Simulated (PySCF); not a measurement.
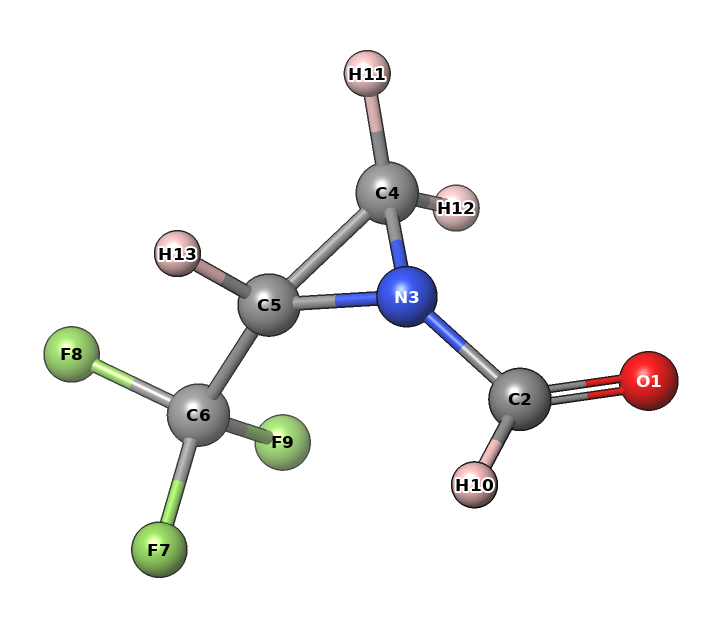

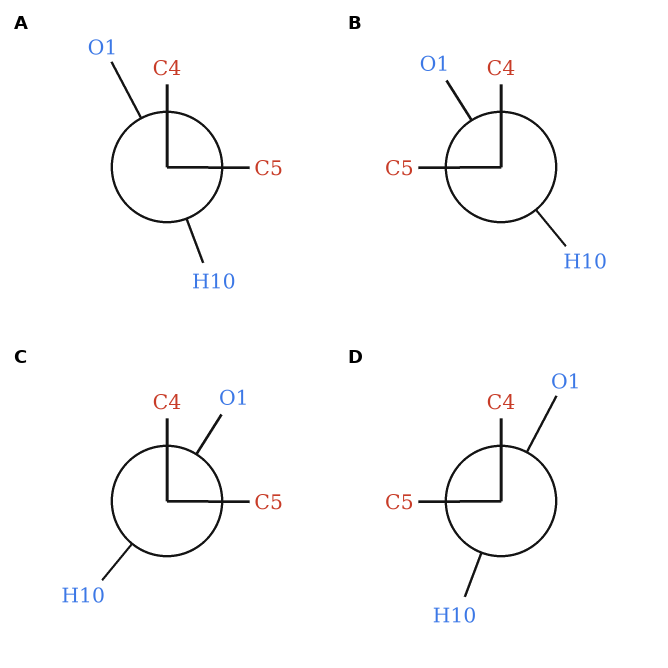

Distant atoms are faded towards the background colour. Bonds that would overlap in a projection are set slightly apart. Geometry: a frame of a GFN2-xTB molecular-dynamics simulation, not a minimum.

Question: Which Newman projection shows the view along N3–C2, with N3 in front?

Answer: D. The torsion angle C4–N3–C2–O1 is 28°, synperiplanar.

Time and hardware: the PBE0/pcSseg-1 NMR shielding run behind this (13 atoms in its input) needed 60 s of wall time on one thread (processor not recorded).
